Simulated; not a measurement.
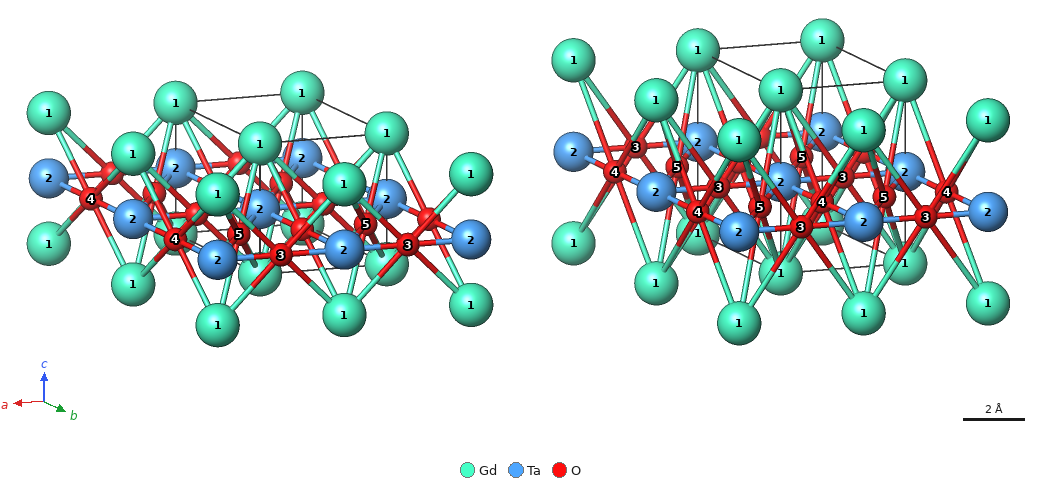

Two geometries of a crystal of GdTaO3 (a generated structure, set up in P6/mmm) (coarse preliminary run), drawn at one scale. One is the start of a relaxation, the other its converged end. A ball-and-stick model of the cell of the calculation, repeated 2 × 2 × 1 with one cell outlined, seen from a free direction.

The calculation used DFT PBE, scalar-relativistic, plane waves, PAW. Set-up: plane-wave cutoff 420 eV; k-point mesh 6 × 6 × 4; occupations gaussian; smearing width 0.1 eV; collinear spin; cell and atoms relaxed; force threshold 0.04 eV/Å; at most 70 steps.

Which one is relaxed?

Answer. The right one is the relaxed one. The energy falls by 2.913 eV per cell of the calculation in 11 accepted moves (14 points after the start). All forces vanish by symmetry, so only the cell relaxes. Pressure: 22.30 GPa at the start and −0.04 GPa at the end. At 3 points the geometry stayed and the basis and grid were re-selected for the new cell (energy shift of 0.453 eV per cell of the calculation at most each time). No atom moves by more than 0.005 Å relative to the cell. The volume changes by +34.9 %, with a = b 4.253 → 4.174 Å (−1.9 %), c 4.739 → 6.636 Å (+40.0 %). Some distances before and after: Gd1–Ta2 2.370 → 3.318 Å, Gd1–O3 3.184 → 3.920 Å, Ta2–O3 2.126 → 2.087 Å. The space group stays P6/mmm (No. 191). Cost: 6.7 min on 1 thread of Intel(R) Xeon(R) Processor @ 2.50GHz (Skylake/Cascade Lake) (shared host), peak memory 0.5 GiB.
